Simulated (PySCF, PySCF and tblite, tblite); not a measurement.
**C₆H₁₂O: conformers and averaged spectra**

Aim: find the conformers of C₆H₁₂O (`OC1CCCCC1`), weigh them, and average their properties.

Computed with tblite 0.8.0 (tight binding) and PySCF 2.14.0 (DFT, with response routines of our own); each step states its level. Atoms count from 0 throughout.

### Step 1. The molecule as given

19 atoms, charge 0, multiplicity 1; geometry from: MMFF94s geometry.

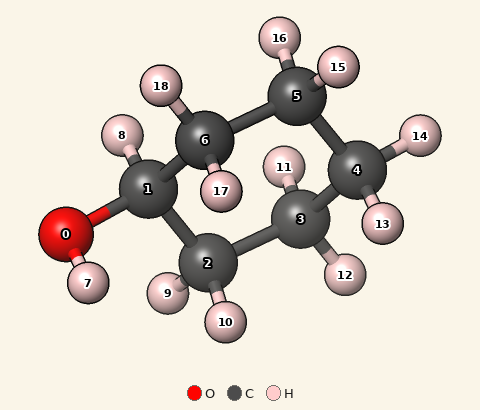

The starting geometry (oxygen red, carbon dark grey, hydrogen pink), atoms numbered.

### Step 2. GFN2-xTB relaxation, conformer 1

What the job is given:

```
{"job": {"xc": "GFN2-xTB", "basis": "xTB", "kind": "relax"}, "charge": 0, "multiplicity": 1}
O      2.638400    -0.014200    -0.068200
C      1.251300    -0.098200    -0.439400
C      0.587300     1.246300    -0.212100
C     -0.919800     1.185500    -0.506200
C     -1.592900     0.072900     0.323000
C     -0.919500    -1.278100     0.101300
C      0.583400    -1.202300     0.382400
H      2.682300     0.224600     0.880400
H      1.224200    -0.366700    -1.492600
H      1.043000     2.004000    -0.853000
H      0.742900     1.589000     0.812900
H     -1.083700     0.989300    -1.565100
H     -1.390100     2.143900    -0.257100
H     -1.553700     0.334800     1.377900
H     -2.652600     0.013100     0.039400
H     -1.380000    -2.026600     0.766900
H     -1.074000    -1.604400    -0.926500
H      0.749400    -1.036500     1.456900
H      1.054300    -2.167100     0.171600
```

The run is started by

```sh
$ OMP_NUM_THREADS=1 python ens_run.py task.json out
```

The driver reads the study from task.json and runs its stages one after another.

The program printed:

```text
step      E/eV     max force
  0    -627.14579    1.184
  1    -627.17949    0.286
  2    -627.18681    0.285
  3    -627.19275    0.210
  4    -627.19635    0.131
  5    -627.19828    0.104
  6    -627.19982    0.129
  7    -627.20146    0.120
  8    -627.20327    0.107
  9    -627.20502    0.129
 10    -627.20666    0.122
 11    -627.20844    0.130
 12    -627.21051    0.106
 13    -627.21244    0.110
 14    -627.21370    0.074
 15    -627.21443    0.063
 16    -627.21503    0.066
 17    -627.21564    0.055
 18    -627.21615    0.053
 19    -627.21649    0.045
 20    -627.21677    0.040
 21    -627.21704    0.040
 22    -627.21704    0.040
 23    -627.21715    0.028
 24    -627.21728    0.023
 25    -627.21732    0.020
 26    -627.21744    0.020
 27    -627.21749    0.016
 28    -627.21753    0.013
 29    -627.21758    0.017
 30    -627.21764    0.021
 31    -627.21770    0.023
 32    -627.21775    0.020
 33    -627.21781    0.022
 34    -627.21787    0.020
 35    -627.21793    0.021
 36    -627.21797    0.022
 37    -627.21802    0.019
 38    -627.21807    0.018
 39    -627.21813    0.020
 40    -627.21819    0.016
 41    -627.21824    0.014
 42    -627.21828    0.015
 43    -627.21833    0.019
 44    -627.21836    0.013
 45    -627.21837    0.006
 46    -627.21838    0.005
 47    -627.21839    0.006
 48    -627.21839    0.007
 49    -627.21840    0.005
 50    -627.21840    0.005
 51    -627.21841    0.004
 52    -627.21841    0.004
```

Relaxing gained 0.073 eV and moved the atoms by 0.07 Å on average (rms).

GFN2-xTB relaxation, conformer 2:

What the job is given:

```
{"job": {"xc": "GFN2-xTB", "basis": "xTB", "kind": "relax"}, "charge": 0, "multiplicity": 1}
O      2.546000     0.586200    -0.041600
C      1.218400     0.208600    -0.439300
C      0.293600     1.385900    -0.212700
C     -1.166900     1.025900    -0.514200
C     -1.607700    -0.200300     0.311600
C     -0.673500    -1.385700     0.093700
C      0.782400    -1.008100     0.381000
H      3.127600    -0.169900    -0.182100
H      1.256500    -0.054600    -1.494500
H      0.588900     2.225300    -0.849600
H      0.374000     1.752100     0.813900
H     -1.285200     0.802400    -1.573800
H     -1.823000     1.870500    -0.266900
H     -1.627600     0.062200     1.366600
H     -2.629900    -0.472300     0.022400
H     -0.975100    -2.212600     0.757900
H     -0.753300    -1.737500    -0.934500
H      0.907000    -0.809800     1.455400
H      1.437900    -1.859200     0.173900
```

The program printed:

```text
step      E/eV     max force
  0    -627.10439    1.072
  1    -627.13240    0.243
  2    -627.13773    0.204
  3    -627.14334    0.216
  4    -627.14815    0.191
  5    -627.15176    0.130
  6    -627.15398    0.120
  7    -627.15567    0.115
  8    -627.15740    0.110
  9    -627.15914    0.108
 10    -627.16063    0.098
 11    -627.16185    0.083
 12    -627.16292    0.075
 13    -627.16382    0.073
 14    -627.16443    0.046
 15    -627.16485    0.044
 16    -627.16523    0.050
 17    -627.16561    0.044
 18    -627.16591    0.035
 19    -627.16591    0.035
 20    -627.16604    0.031
 21    -627.16630    0.027
 22    -627.16638    0.026
 23    -627.16656    0.028
 24    -627.16665    0.028
 25    -627.16675    0.027
 26    -627.16684    0.022
 27    -627.16693    0.019
 28    -627.16699    0.022
 29    -627.16703    0.022
 30    -627.16707    0.014
 31    -627.16709    0.011
 32    -627.16711    0.011
 33    -627.16713    0.013
 34    -627.16716    0.012
 35    -627.16718    0.010
 36    -627.16719    0.009
 37    -627.16721    0.009
 38    -627.16722    0.011
 39    -627.16724    0.008
 40    -627.16724    0.005
 41    -627.16725    0.003
```

The energy fell by 0.063 eV, and the atoms moved 0.05 Å (root mean square).

### Step 3. GFN2-xTB relaxation, conformer 3

What the job is given:

```
{"job": {"xc": "GFN2-xTB", "basis": "xTB", "kind": "relax"}, "charge": 0, "multiplicity": 1}
O     -2.128600     0.449900     0.407600
C     -1.260300     0.153500    -0.680100
C     -0.639900    -1.245700    -0.473500
C      0.384300    -1.276400     0.639600
C      1.455100    -0.214200     0.476800
C      0.841300     1.178400     0.329100
C     -0.184600     1.237900    -0.798900
H     -1.619800     0.467800     1.238400
H     -1.865400     0.144400    -1.575800
H     -0.172100    -1.557600    -1.406800
H     -1.443500    -1.969100    -0.255900
H      0.852700    -2.276200     0.675800
H     -0.117100    -1.146200     1.626100
H      2.146400    -0.232000     1.321100
H      2.049200    -0.430200    -0.421200
H      0.375500     1.470800     1.292000
H      1.640900     1.912800     0.140000
H     -0.656600     2.219600    -0.792900
H      0.332600     1.121700    -1.748900
```

The program printed:

```text
step      E/eV     max force
  0    -627.10725    1.274
  1    -627.14800    0.328
  2    -627.15442    0.304
  3    -627.16116    0.169
  4    -627.16341    0.108
  5    -627.16508    0.092
  6    -627.16611    0.104
  7    -627.16743    0.098
  8    -627.16879    0.087
  9    -627.17015    0.101
 10    -627.17131    0.097
 11    -627.17242    0.116
 12    -627.17353    0.095
 13    -627.17452    0.067
 14    -627.17521    0.062
 15    -627.17561    0.045
 16    -627.17586    0.038
 17    -627.17586    0.038
 18    -627.17595    0.030
 19    -627.17608    0.022
 20    -627.17612    0.017
 21    -627.17621    0.018
 22    -627.17625    0.016
 23    -627.17629    0.018
 24    -627.17634    0.018
 25    -627.17638    0.014
 26    -627.17641    0.012
 27    -627.17644    0.013
 28    -627.17647    0.015
 29    -627.17650    0.012
 30    -627.17652    0.010
 31    -627.17653    0.007
 32    -627.17654    0.006
 33    -627.17655    0.006
 34    -627.17655    0.005
 35    -627.17656    0.004
```

Gain 0.069 eV; displacement 0.04 Å root mean square.

**GFN2-xTB relaxation, conformer 4**

What the job is given:

```
{"job": {"xc": "GFN2-xTB", "basis": "xTB", "kind": "relax"}, "charge": 0, "multiplicity": 1}
O      1.679800     0.660300    -1.141100
C      1.284100     0.394300     0.196500
C      0.866500    -1.075500     0.338600
C     -0.439200    -1.350900    -0.432500
C     -1.555900    -0.405700    -0.002300
C     -1.137800     1.054400    -0.159600
C      0.164200     1.349400     0.596300
H      2.401400     0.060200    -1.364200
H      2.169200     0.574000     0.839200
H      0.711100    -1.317600     1.399400
H      1.640000    -1.733100    -0.053200
H     -0.754700    -2.395500    -0.237300
H     -0.267000    -1.266900    -1.492700
H     -2.442200    -0.594000    -0.620700
H     -1.835700    -0.590600     1.035500
H     -1.003400     1.292600    -1.207600
H     -1.928900     1.711300     0.219300
H      0.462200     2.375200     0.395100
H     -0.023700     1.267600     1.683700
```

The program printed:

```text
step      E/eV     max force
  0    -627.07082    0.874
  1    -627.09324    0.188
  2    -627.09690    0.153
  3    -627.10629    0.232
  4    -627.10937    0.216
  5    -627.11291    0.098
  6    -627.11458    0.097
  7    -627.11622    0.106
  8    -627.11769    0.116
  9    -627.11949    0.101
 10    -627.12143    0.099
 11    -627.12340    0.089
 12    -627.12499    0.093
 13    -627.12609    0.059
 14    -627.12689    0.059
 15    -627.12765    0.065
 16    -627.12836    0.063
 17    -627.12894    0.048
 18    -627.12938    0.048
 19    -627.12972    0.057
 20    -627.13001    0.051
 21    -627.13028    0.031
 22    -627.13028    0.031
 23    -627.13039    0.025
 24    -627.13059    0.021
 25    -627.13063    0.021
 26    -627.13076    0.019
 27    -627.13082    0.018
 28    -627.13088    0.016
 29    -627.13093    0.016
 30    -627.13098    0.014
 31    -627.13102    0.017
 32    -627.13107    0.020
 33    -627.13111    0.016
 34    -627.13115    0.013
 35    -627.13117    0.014
 36    -627.13120    0.013
 37    -627.13123    0.014
 38    -627.13125    0.012
 39    -627.13127    0.011
 40    -627.13130    0.010
 41    -627.13132    0.010
 42    -627.13134    0.011
 43    -627.13136    0.012
 44    -627.13139    0.013
 45    -627.13141    0.009
 46    -627.13142    0.006
 47    -627.13143    0.005
 48    -627.13144    0.005
 49    -627.13144    0.006
 50    -627.13145    0.005
 51    -627.13145    0.006
 52    -627.13146    0.006
 53    -627.13146    0.006
 54    -627.13146    0.005
 55    -627.13147    0.003
```

Gain 0.061 eV; displacement 0.07 Å root mean square.

### Step 4. DFT optimisation, start 1: PBE0-D3(BJ)/def2-SVP

What the job is given:

```
{"job": {"kind": "geom", "xc": "PBE0", "basis": "def2-SVP", "d3": "d3bj", "grid": 1, "maxiter": 40}, "charge": 0, "multiplicity": 1}
O      2.639152    -0.034428    -0.161322
C      1.251683    -0.098759    -0.413756
C      0.565600     1.249263    -0.172506
C     -0.920395     1.165130    -0.507199
C     -1.596227     0.076927     0.322168
C     -0.916286    -1.269345     0.089756
C      0.569720    -1.184460     0.424263
H      2.769722     0.193029     0.766622
H      1.179467    -0.359132    -1.475550
H      1.051000     2.013828    -0.782067
H      0.689381     1.528276     0.878535
H     -1.038305     0.937042    -1.568792
H     -1.395998     2.129439    -0.316763
H     -1.533657     0.336751     1.381676
H     -2.653192     0.009717     0.056871
H     -1.389004    -2.037653     0.705093
H     -1.034086    -1.558613    -0.956851
H      0.693523    -0.944995     1.485020
H      1.058098    -2.142766     0.237339
```

The program printed:

```text
step      E/eV     max force
  0     -8449.70162   0.9658
  1     -8449.74696   0.1825
  2     -8449.74814   0.0087
```

Run time: 26 s. Hardware: 1 thread of AMD EPYC 9B14, shared host; peak memory 0.66 GiB.

Relaxing gained 0.047 eV and moved the atoms by 0.03 Å on average (rms).

### Step 5. DFT optimisation, start 2: PBE0-D3(BJ)/def2-SVP

What the job is given:

```
{"job": {"kind": "geom", "xc": "PBE0", "basis": "def2-SVP", "d3": "d3bj", "grid": 1, "maxiter": 40}, "charge": 0, "multiplicity": 1}
O      2.529738     0.611082    -0.104555
C      1.218621     0.196829    -0.436710
C      0.441218     1.434147    -0.880557
C     -0.995250     1.070572    -1.239104
C     -1.692087     0.407235    -0.054845
C     -0.921627    -0.833121     0.387113
C      0.515091    -0.469534     0.748680
H      3.119986    -0.147698    -0.165126
H      1.261356    -0.520505    -1.275236
H      0.950622     1.884849    -1.733165
H      0.455391     2.156999    -0.063161
H     -0.994146     0.384078    -2.089178
H     -1.537858     1.969954    -1.535643
H     -1.745714     1.114231     0.775860
H     -2.712686     0.132316    -0.328792
H     -1.412525    -1.292423     1.247538
H     -0.915741    -1.564203    -0.425107
H      0.521131     0.225797     1.591215
H      1.065107    -1.367237     1.047277
```

The program printed:

```text
step      E/eV     max force
  0     -8449.68230   0.8086
  1     -8449.72002   0.8673
  2     -8449.67771   1.2351
  3     -8449.73424   0.1289
  4     -8449.73991   0.2239
  5     -8449.74001   0.6595
  6     -8449.74296   0.2090
  7     -8449.74421   0.0834
  8     -8449.74562   0.1552
  9     -8449.74600   0.0636
 10     -8449.74614   0.0190
```

Wall time 86 s (1 thread of AMD EPYC 9B14, shared host); peak memory 0.66 GiB.

The energy fell by 0.064 eV, and the atoms moved 0.08 Å (root mean square).

### Step 6. DFT optimisation, start 3: PBE0-D3(BJ)/def2-SVP

What the job is given:

```
{"job": {"kind": "geom", "xc": "PBE0", "basis": "def2-SVP", "d3": "d3bj", "grid": 1, "maxiter": 40}, "charge": 0, "multiplicity": 1}
O     -2.148562     0.455525     0.414136
C     -1.260710     0.154204    -0.638985
C     -0.627782    -1.235522    -0.480624
C      0.385128    -1.272216     0.662124
C      1.466433    -0.215177     0.457401
C      0.842456     1.173074     0.348580
C     -0.168069     1.221223    -0.795854
H     -1.642588     0.467273     1.234330
H     -1.895552     0.158329    -1.532850
H     -0.129528    -1.497322    -1.415807
H     -1.420276    -1.964817    -0.301524
H      0.838681    -2.264283     0.712112
H     -0.121474    -1.099376     1.615782
H      2.176212    -0.241647     1.287153
H      2.015532    -0.435552    -0.460863
H      0.351593     1.430123     1.291430
H      1.620951     1.919022     0.175651
H     -0.640074     2.204845    -0.836999
H      0.347825     1.051544    -1.742655
```

The program printed:

```text
step      E/eV     max force
  0     -8449.67852   0.7357
  1     -8449.71460   0.1659
  2     -8449.71539   0.0114
```

It took 24 s on 1 thread of AMD EPYC 9B14, shared host; peak memory 0.67 GiB.

Gain 0.037 eV; displacement 0.03 Å root mean square.

### Step 7. DFT optimisation, start 4: PBE0-D3(BJ)/def2-SVP

What the job is given:

```
{"job": {"kind": "geom", "xc": "PBE0", "basis": "def2-SVP", "d3": "d3bj", "grid": 1, "maxiter": 40}, "charge": 0, "multiplicity": 1}
O      1.643497     0.695958    -1.132734
C      1.283938     0.388864     0.199695
C      0.841581    -1.070933     0.354732
C     -0.432342    -1.342403    -0.440620
C     -1.547812    -0.407521     0.014429
C     -1.117366     1.042842    -0.178037
C      0.154949     1.335331     0.611310
H      2.275590     0.038079    -1.440541
H      2.154624     0.566252     0.857560
H      0.666693    -1.269567     1.413994
H      1.643725    -1.734676     0.017599
H     -0.732744    -2.384611    -0.312536
H     -0.235761    -1.172567    -1.501391
H     -2.456220    -0.606284    -0.557789
H     -1.768188    -0.588473     1.069675
H     -0.920203     1.224649    -1.235417
H     -1.912010     1.718819     0.143592
H      0.477237     2.361033     0.428421
H     -0.028992     1.214458     1.680595
```

The program printed:

```text
step      E/eV     max force
  0     -8449.70259   0.7874
  1     -8449.74282   0.1675
  2     -8449.74397   0.0457
  3     -8449.74400   0.0272
  4     -8449.74401   0.0020
```

Wall time 38 s (1 thread of AMD EPYC 9B14, shared host); peak memory 0.66 GiB.

The energy fell by 0.041 eV, and the atoms moved 0.03 Å (root mean square).

### Step 8. Shieldings, conformer 1: PBE0/pcSseg-1

What the job is given:

```
{"job": {"xc": "PBE0", "basis": "pcSseg-1", "kind": "nmr", "pop": true}, "charge": 0, "multiplicity": 1}
O      2.642879    -0.028129    -0.141292
C      1.263141    -0.095721    -0.402410
C      0.570970     1.246736    -0.190632
C     -0.921241     1.173690    -0.496932
C     -1.602747     0.074389     0.311699
C     -0.917118    -1.272196     0.103082
C      0.575402    -1.190732     0.406726
H      2.749497     0.198063     0.789435
H      1.185012    -0.358414    -1.473200
H      1.071572     2.011662    -0.805259
H      0.714884     1.545324     0.866123
H     -1.058838     0.969290    -1.574305
H     -1.398668     2.148289    -0.306242
H     -1.565373     0.337574     1.384723
H     -2.670275     0.007580     0.046128
H     -1.391400    -2.048986     0.724230
H     -1.055301    -1.590384    -0.946233
H      0.719401    -0.966899     1.481787
H      1.078400    -2.151884     0.215110
```

The program printed:

```text
coarse grid: 15048 points
cycle   1  E = -310.5464667537  dE =  7.745e-01  |g| = 6.586e-01  |ddm| = 3.691e+00
cycle   2  E = -310.4973186300  dE =  4.915e-02  |g| = 8.556e-01  |ddm| = 1.306e+00
cycle   3  E = -310.6359544203  dE = -1.386e-01  |g| = 6.515e-02  |ddm| = 7.935e-01
cycle   4  E = -310.6365311091  dE = -5.767e-04  |g| = 3.517e-02  |ddm| = 7.114e-02
cycle   5  E = -310.6368054197  dE = -2.743e-04  |g| = 6.570e-03  |ddm| = 3.526e-02
cycle   6  E = -310.6368146133  dE = -9.194e-06  |g| = 1.113e-03  |ddm| = 7.288e-03
final grid: 142920 points
cycle   7  E = -310.6916623193  dE = -5.166e-05  |g| = 1.093e-02  |ddm| = 3.498e-02
cycle   8  E = -310.6916361647  dE =  2.615e-05  |g| = 1.571e-02  |ddm| = 2.145e-02
cycle   9  E = -310.6916893292  dE = -5.316e-05  |g| = 9.968e-04  |ddm| = 1.288e-02
cycle  10  E = -310.6916895085  dE = -1.794e-07  |g| = 3.157e-04  |ddm| = 1.059e-03
cycle  11  E = -310.6916895273  dE = -1.882e-08  |g| = 5.669e-05  |ddm| = 2.964e-04
cycle  12  E = -310.6916895280  dE = -6.670e-10  |g| = 7.577e-06  |ddm| = 6.483e-05
converged SCF energy = -310.6916895280

GIAO shielding tensors (ppm)
atom      isotropic    diamagn.    paramagn.     s11        s22        s33       span
  0 O      258.635     388.758    -130.122    232.398    258.074    285.434     53.036
  1 C      113.183     244.563    -131.380     90.363    100.196    148.991     58.628
  2 C      144.099     247.772    -103.672    131.963    141.777    158.558     26.595
  3 C      156.866     246.875     -90.009    151.615    154.046    164.936     13.320
  4 C      156.481     246.764     -90.283    151.756    156.856    160.831      9.075
  5 C      156.863     246.864     -90.001    151.602    154.058    164.931     13.329
  6 C      144.125     247.770    -103.645    131.959    141.823    158.593     26.634
  7 H       31.891      32.450      -0.559     24.048     29.685     41.940     17.892
  8 H       28.200      30.621      -2.421     24.656     28.833     31.110      6.454
  9 H       29.285      29.923      -0.639     25.088     27.903     34.863      9.775
 10 H       30.661      31.498      -0.837     27.665     29.576     34.741      7.076
 11 H       30.063      30.348      -0.284     26.210     28.138     35.842      9.633
 12 H       29.641      29.240       0.401     24.537     27.548     36.838     12.301
 13 H       30.331      30.418      -0.087     26.787     28.090     36.116      9.329
 14 H       29.807      29.165       0.642     25.164     27.509     36.748     11.584
 15 H       29.641      29.241       0.400     24.537     27.549     36.837     12.299
 16 H       30.062      30.345      -0.282     26.204     28.138     35.845      9.641
 17 H       30.661      31.499      -0.838     27.662     29.575     34.746      7.084
 18 H       29.285      29.919      -0.634     25.089     27.899     34.867      9.778
```

Wall time 18 s (1 thread of AMD EPYC 9B14, shared host); peak memory 1.1 GiB.

In short: HOMO -7.52 eV, LUMO 1.39 eV; dipole 1.73 D.

### Step 9. Single-point energy, conformer 1: PBE0/def2-TZVP

The job, as its differences from that of step 8:

```diff
@@ -1,2 +1,2 @@
-{"job": {"xc": "PBE0", "basis": "pcSseg-1", "kind": "nmr", "pop": true}, "charge": 0, "multiplicity": 1}
+{"job": {"xc": "PBE0", "basis": "def2-TZVP", "kind": "sp"}, "charge": 0, "multiplicity": 1}
 O      2.642879    -0.028129    -0.141292
```

The program printed:

```text
coarse grid: 15048 points
cycle   1  E = -310.7592998243  dE =  7.639e-01  |g| = 6.842e-01  |ddm| = 3.013e+00
cycle   2  E = -310.6892149732  dE =  7.008e-02  |g| = 9.354e-01  |ddm| = 2.675e+00
cycle   3  E = -310.8555113819  dE = -1.663e-01  |g| = 7.589e-02  |ddm| = 2.051e+00
cycle   4  E = -310.8562385944  dE = -7.272e-04  |g| = 4.339e-02  |ddm| = 1.012e-01
cycle   5  E = -310.8566480684  dE = -4.095e-04  |g| = 8.606e-03  |ddm| = 4.389e-02
cycle   6  E = -310.8566643464  dE = -1.628e-05  |g| = 1.573e-03  |ddm| = 1.141e-02
cycle   7  E = -310.8566648564  dE = -5.101e-07  |g| = 5.063e-04  |ddm| = 1.649e-03
final grid: 142920 points
cycle   8  E = -310.8431824651  dE = -1.164e-04  |g| = 9.722e-03  |ddm| = 1.233e-01
cycle   9  E = -310.8431633985  dE =  1.907e-05  |g| = 1.355e-02  |ddm| = 2.104e-02
cycle  10  E = -310.8432031537  dE = -3.976e-05  |g| = 1.265e-03  |ddm| = 1.165e-02
cycle  11  E = -310.8432034288  dE = -2.751e-07  |g| = 4.014e-04  |ddm| = 1.934e-03
cycle  12  E = -310.8432034589  dE = -3.007e-08  |g| = 1.101e-04  |ddm| = 6.216e-04
cycle  13  E = -310.8432034614  dE = -2.535e-09  |g| = 9.752e-06  |ddm| = 1.496e-04
cycle  14  E = -310.8432034614  dE = -1.660e-11  |g| = 3.503e-06  |ddm| = 2.052e-05
converged SCF energy = -310.8432034614
```

Run time: 18 s. Hardware: 1 thread of AMD EPYC 9B14, shared host; peak memory 1.1 GiB.

In short: HOMO -7.51 eV, LUMO 1.11 eV; dipole 1.72 D.

(Part 1 of 4 ends here.)
